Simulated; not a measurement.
# Layer-resolved density of states of Te/Al(100)

The density of states of Te/Al(100), projected onto the atoms of each layer (PBE, 5 × 5 k-points in the plane). Symbols along the top name the layers, the dashed line is the Fermi level. The brightest or darkest 1 % of values share one colour.

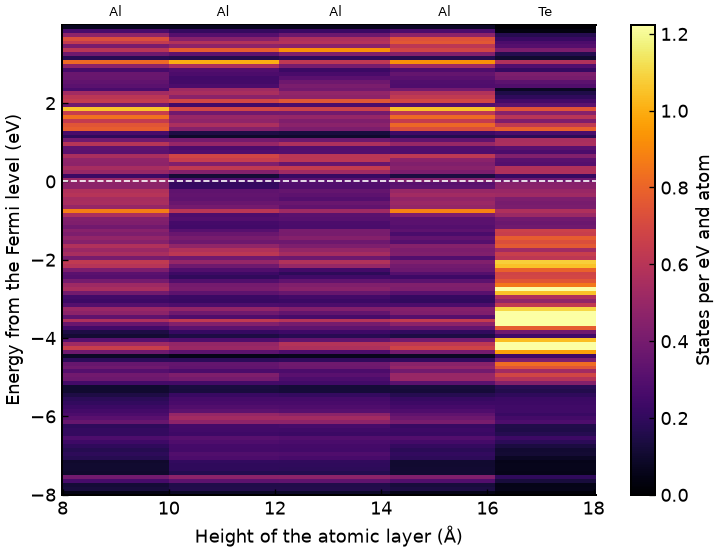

Within 1 eV of the Fermi level the Al layer at 9.0 Å has the most states, 0.50 per eV and atom, and the Al layers at 11.0 and 13.1 Å the fewest, 0.38. There is one Te atom to 32.8 Å² of surface. Te sits on the upper face alone, in hollows; whether it would rather sit elsewhere isn't told here. The lower face is bare. Spin–orbit coupling is left out.

Unless a measurement is named, the values are calculated.

The run (relaxation of atoms and DOS, PBE, Al16Te, 17 atoms, k-mesh 5×5×1, cutoff 420 eV) took 58 s on 4 threads of Arm Neoverse V2, shared host.
